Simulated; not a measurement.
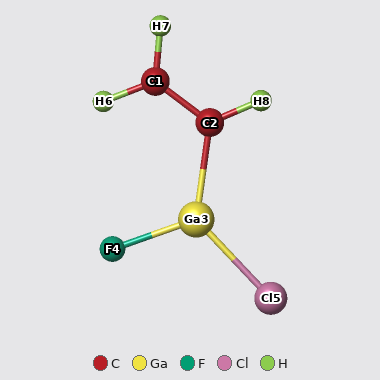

The system is C₂H₃ClFGa, SMILES C=[CH][Ga]([F])[Cl]; the picture shows the reference structure. The first coordinate is: dihedral C1–C2–Ga3–F4; the second: dihedral H6–C1–C2–Ga3. Nothing is relaxed (all other coordinates rigid). The scan uses a 15 × 15 grid; 136 points were computed and 89 follow by symmetry. Points are written as (first, second). Energies: eV, counted from the relaxed molecule at the same level. Energies and slopes of some neighbouring points disagree (a jump in structure or state, or too coarse a mesh). The dihedral twists a double bond; near 90° a spin-restricted reference is unreliable. Level of theory: RKS r2SCAN0-D4/def2-SVP.

Its coordinates:

```json
{"atom": "C", "x (Å)": "0.1703", "y (Å)": "-1.4390", "z (Å)": "0.0053"}
{"atom": "C", "x (Å)": "0.6467", "y (Å)": "-0.2228", "z (Å)": "0.2856"}
{"atom": "Ga", "x (Å)": "-0.4242", "y (Å)": "1.3114", "z (Å)": "-0.1285"}
{"atom": "F", "x (Å)": "-1.9807", "y (Å)": "1.0331", "z (Å)": "-0.8576"}
{"atom": "Cl", "x (Å)": "0.0253", "y (Å)": "3.3650", "z (Å)": "0.1824"}
{"atom": "H", "x (Å)": "-0.8099", "y (Å)": "-1.5839", "z (Å)": "-0.4522"}
{"atom": "H", "x (Å)": "0.7408", "y (Å)": "-2.3452", "z (Å)": "0.2217"}
{"atom": "H", "x (Å)": "1.6318", "y (Å)": "-0.1186", "z (Å)": "0.7433"}
```

Range: dihedral C1–C2–Ga3–F4 from −180 to 156°; dihedral H6–C1–C2–Ga3 from −180 to 156°.

### Predict the map.

The lowest grid point is at (−12°, −180°), 0.009 eV from the relaxed molecule at the same level. Some other grid points that lie below all their computed neighbours, which need not make them true minima: (−180°, −180°) (0.007 eV higher); (−12°, 12°) (0.07 eV higher); (−180°, −12°) (0.08 eV higher). The highest grid point, (108°, −84°), lies 3.73 eV above the lowest.

```tsv
dihedral H6–C1–C2–Ga3 ↓, dihedral C1–C2–Ga3–F4 →	−180	−156	−132	−108	−84	−60	−36	−12	12	36	60	84	108	132	156
156	0.31	0.31	0.35	0.41	0.45	0.44	0.38	0.31	0.29	0.33	0.41	0.47	0.49	0.45	0.37
132	1.17	1.14	1.18	1.25	1.30	1.31	1.25	1.18	1.15	1.18	1.27	1.35	1.39	1.35	1.26
108	2.53	2.49	2.54	2.63	2.71	2.71	2.63	2.54	2.50	2.55	2.67	2.79	2.84	2.78	2.65
84	3.34	3.47	3.65	3.74	3.68	3.53	3.38	3.30	3.34	3.46	3.58	3.59	3.50	3.38	3.31
60	1.80	1.89	2.00	2.05	2.00	1.90	1.81	1.77	1.80	1.88	1.95	1.94	1.88	1.80	1.76
36	0.67	0.75	0.83	0.87	0.84	0.77	0.69	0.65	0.68	0.75	0.80	0.81	0.76	0.70	0.66
12	0.09	0.14	0.20	0.25	0.25	0.20	0.13	0.08	0.09	0.15	0.21	0.24	0.21	0.16	0.10
−12	0.09	0.10	0.16	0.21	0.24	0.21	0.15	0.09	0.08	0.13	0.20	0.25	0.25	0.20	0.14
−36	0.67	0.66	0.70	0.76	0.81	0.80	0.75	0.68	0.65	0.69	0.77	0.84	0.87	0.83	0.75
−60	1.80	1.76	1.80	1.88	1.94	1.95	1.88	1.80	1.77	1.81	1.90	2.00	2.05	2.00	1.89
−84	3.34	3.31	3.38	3.50	3.59	3.58	3.47	3.34	3.30	3.38	3.53	3.68	3.74	3.65	3.47
−108	2.53	2.65	2.78	2.84	2.79	2.67	2.55	2.50	2.54	2.63	2.71	2.71	2.63	2.54	2.49
−132	1.17	1.26	1.35	1.39	1.35	1.27	1.18	1.15	1.18	1.25	1.31	1.30	1.25	1.18	1.14
−156	0.31	0.37	0.45	0.49	0.47	0.41	0.33	0.29	0.31	0.38	0.44	0.45	0.41	0.35	0.31
−180	0.02	0.04	0.11	0.16	0.17	0.13	0.07	0.01	0.01	0.07	0.13	0.17	0.16	0.11	0.04
```

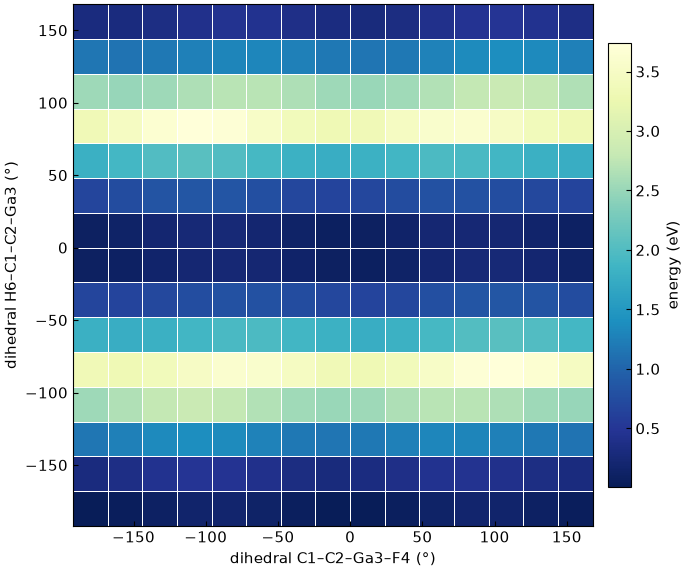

In the figure: one coloured cell a grid point.

Each point was launched as `dft run input.yaml --threads 1 --pin off --max-ram 2560MiB --backend cpu --events-out ev --progress --plain --runs-dir out`. Time for the 136 points that were run: 22 min on 1 thread of Intel(R) Xeon(R) Processor @ 2.70GHz, on a shared host.
